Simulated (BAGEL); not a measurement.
# B3LYP/cc-pVDZ (density fitting with qzvpp-jkfit) run of BCNCl2 (BCl2(CN))

What is the energy change on altering one bond length of BCNCl2 (BCl2(CN)) at B3LYP/cc-pVDZ (density fitting with qzvpp-jkfit)? 

The calculation is run with BAGEL 1.2.2.

3 further runs of the same task are left out: 1 that didn't finish, 2 set aside as unsound or not needed.

## Step 1: The structure to begin with

The species is BCNCl2 (5 atoms), meant as a singlet with charge 0. As SMILES, `N#CB(Cl)Cl`. Geometry: relaxed at GFN2-xTB.

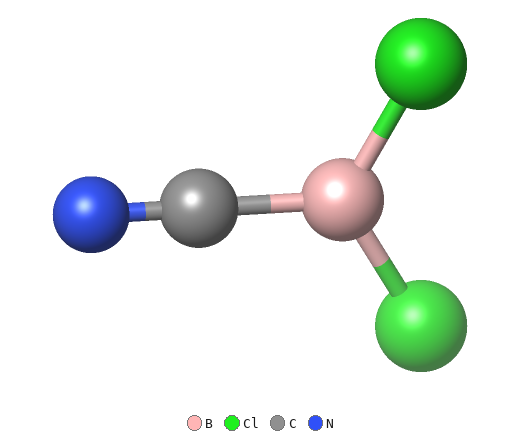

The structure, seen from a chosen angle (boron pink, chlorine green, carbon grey, nitrogen blue).

## Step 2: The energy at B3LYP/cc-pVDZ (density fitting with qzvpp-jkfit)

Input file job.json:

```json
{ "bagel" : [

{
  "title" : "molecule",
  "basis" : "cc-pvdz.json",
  "df_basis" : "qzvpp-jkfit",
  "angstrom" : "true",
  "geometry" : [
    { "atom" : "B", "xyz" : [    0.253340,    0.438150,    0.006010 ] },
    { "atom" : "Cl", "xyz" : [    1.963610,    0.419120,    0.054330 ] },
    { "atom" : "Cl", "xyz" : [   -0.620890,    1.910200,   -0.020890 ] },
    { "atom" : "C", "xyz" : [   -0.511540,   -0.887200,   -0.013590 ] },
    { "atom" : "N", "xyz" : [   -1.084520,   -1.880260,   -0.025860 ] }
  ]
},
{
  "title" : "ks",
  "xc_func" : "b3lyp"
},
{
  "title" : "print",
  "file" : "orbitals.molden",
  "orbitals" : "true"
}

]}
```

The basis set cc-pVDZ is read from a file made from the Basis Set Exchange's data (not shown).

Run with:

```bash
BAGEL_NUM_THREADS=1 BAGEL job.json > job.out
```

Log:

```text
* using 1 threads per process

  ===============================================================
  ===============================================================

  *** Geometry ***

  { "atom" : "B", "xyz" : [      0.478743,      0.827984,      0.011357 ] },
  { "atom" : "Cl", "xyz" : [      3.710685,      0.792022,      0.102669 ] },
  { "atom" : "Cl", "xyz" : [     -1.173312,      3.609755,     -0.039476 ] },
  { "atom" : "C", "xyz" : [     -0.966671,     -1.676565,     -0.025681 ] },
  { "atom" : "N", "xyz" : [     -2.049446,     -3.553176,     -0.048868 ] },

  Number of auxiliary basis functions:      483

  Since a DF basis is specified, we compute 2- and 3-index integrals:
    o Being stored without compression. Storage requirement is 0.024 GB

  Number of basis functions:       78
  Number of electrons      :       52

    * METHOD: MOLECULE                             0.22

  *** Kohn-Sham DFT ***

    * Removing 8986 points whose weight is below 1.00e-10
    * Grid points: 65544

  === Nuclear Repulsion ===
   212.0119779631

       - DIIS with orbital gradients will be used.

  === KS iteration (b3lyp / cc-pvdz.json) ===
      0      -1009.12302196          0.11360639           0.31
      1       -933.31580828          0.20104555           0.28
      2       -997.24107675          0.10177329           0.34
      3       -976.13174830          0.21188677           0.28
      4      -1029.61943912          0.09359948           0.29
      5      -1030.56720638          0.07874999           0.28
      6      -1029.78608530          0.08713674           0.30
      7      -1029.40165996          0.09034002           0.29
      8      -1007.40771460          0.12806877           0.29
      9      -1038.00570786          0.02097559           0.28
     10      -1037.72937945          0.03482714           0.30
     11      -1038.19609633          0.00714761           0.28
     12      -1038.21934119          0.00181743           0.28
     13      -1038.22089781          0.00047573           0.28
     14      -1038.22103048          0.00009473           0.28
     15      -1038.22103922          0.00003142           0.29
     16      -1038.22104013          0.00000455           0.29
     17      -1038.22104014          0.00000334           0.28
     18      -1038.22104014          0.00000131           0.28
     19      -1038.22104014          0.00000044           0.29
     20      -1038.22104014          0.00000010           0.30
     21      -1038.22104014          0.00000003           0.28
     22      -1038.22104014          0.00000002           0.30
     23      -1038.22104014          0.00000001           0.30
    * SCF iteration converged.

    * Permanent dipole moment:
           (   -0.454958,    -0.783521,    -0.010462) a.u.

    * METHOD: KS                                   7.42

    * METHOD: PRINT                                0.03

  ===============================================================
```

Run time: 8.1 s. Hardware: 1 thread of AMD EPYC 7B13 (Zen 3), shared host; peak memory 0.28 GiB.

## Step 3: The distorted shape

Input file input.json:

```json
{ "bagel": [

{
  "title": "molecule",
  "basis": "cc-pvdz.json",
  "df_basis": "qzvpp-jkfit",
  "angstrom": true,
  "geometry": [
    { "atom": "B", "xyz": [   -0.003183,    0.441004,   -0.001238 ] },
    { "atom": "Cl", "xyz": [    1.963610,    0.419120,    0.054330 ] },
    { "atom": "Cl", "xyz": [   -0.877413,    1.913054,   -0.028138 ] },
    { "atom": "C", "xyz": [   -0.768063,   -0.884346,   -0.020838 ] },
    { "atom": "N", "xyz": [   -1.341043,   -1.877406,   -0.033108 ] }
  ]
},
{ "title": "ks", "xc_func": "b3lyp" },
{ "title": "print", "file": "orbitals.molden", "orbitals": true }

]}
```

The basis set cc-pVDZ is read from a file made from the Basis Set Exchange's data (not shown).

Run with:

```bash
BAGEL_NUM_THREADS=1 BAGEL input.json > input.out
```

Log:

```text
* using 1 threads per process

  ===============================================================
  ===============================================================

  *** Geometry ***

  { "atom" : "B", "xyz" : [     -0.006015,      0.833377,     -0.002339 ] },
  { "atom" : "Cl", "xyz" : [      3.710685,      0.792022,      0.102669 ] },
  { "atom" : "Cl", "xyz" : [     -1.658070,      3.615148,     -0.053173 ] },
  { "atom" : "C", "xyz" : [     -1.451429,     -1.671172,     -0.039378 ] },
  { "atom" : "N", "xyz" : [     -2.534204,     -3.547783,     -0.062565 ] },

  Number of auxiliary basis functions:      483

  Since a DF basis is specified, we compute 2- and 3-index integrals:
    o Being stored without compression. Storage requirement is 0.024 GB

  Number of basis functions:       78
  Number of electrons      :       52

    * METHOD: MOLECULE                             0.22

  *** Kohn-Sham DFT ***

    * Removing 8715 points whose weight is below 1.00e-10
    * Grid points: 65815

  === Nuclear Repulsion ===
   202.6763562858

       - DIIS with orbital gradients will be used.

  === KS iteration (b3lyp / cc-pvdz.json) ===
      0      -1012.17297459          0.10483006           0.31
      1       -945.22275135          0.15942333           0.27
      2       -995.64595498          0.09949094           0.33
      3       -993.81845459          0.19123540           0.28
      4      -1035.07922279          0.06428178           0.28
      5      -1030.66641017          0.07477062           0.28
      6      -1030.53869929          0.07530366           0.31
      7      -1023.35891343          0.10406452           0.32
      8      -1016.27362503          0.20883038           0.28
      9      -1031.37384847          0.09388905           0.32
     10      -1036.58015089          0.05491853           0.29
     11      -1037.89745291          0.01998006           0.28
     12      -1037.67592564          0.03772282           0.28
     13      -1038.16680279          0.00698765           0.29
     14      -1038.19743847          0.00325289           0.30
     15      -1038.20715922          0.00085457           0.32
     16      -1038.20757831          0.00026183           0.30
     17      -1038.20762770          0.00006675           0.29
     18      -1038.20763082          0.00002856           0.28
     19      -1038.20763126          0.00000827           0.28
     20      -1038.20763126          0.00001154           0.28
     21      -1038.20763130          0.00000220           0.29
     22      -1038.20763131          0.00000077           0.30
     23      -1038.20763131          0.00000021           0.32
     24      -1038.20763131          0.00000013           0.27
     25      -1038.20763131          0.00000004           0.27
     26      -1038.20763131          0.00000002           0.28
     27      -1038.20763131          0.00000003           0.28
     28      -1038.20763131          0.00000001           0.32
    * SCF iteration converged.

    * Permanent dipole moment:
           (    0.039234,    -0.806030,     0.003469) a.u.

    * METHOD: KS                                   8.95

    * METHOD: PRINT                                0.02

  ===============================================================
```

Wall time 9.6 s (1 thread of AMD EPYC 7B13 (Zen 3), shared host); peak memory 0.28 GiB.

## Step 4: Outcome

At B3LYP/cc-pVDZ (density fitting with qzvpp-jkfit):

```
                                                          quantity           value
                                         first shape: total energy  -1038.22104 Eh
                                        first shape: dipole moment          2.30 D
                                          first shape: HOMO energy        -9.31 eV
                                          first shape: LUMO energy        -2.94 eV
                                        first shape: HOMO–LUMO gap         6.37 eV
                                     distorted shape: total energy  -1038.20763 Eh
                                    distorted shape: dipole moment          2.05 D
                                      distorted shape: HOMO energy        -9.13 eV
                                      distorted shape: LUMO energy        -3.40 eV
                                    distorted shape: HOMO–LUMO gap         5.73 eV
energy change with the B1–Cl2 bond stretched from 1.711 to 1.968 Å        0.365 eV
```

**Reading.** With the B1–Cl2 bond stretched from 1.711 to 1.968 Å the energy rises by 0.36 eV (8.4 kcal/mol). The first shape isn't relaxed at this level, so the change isn't measured from a minimum.
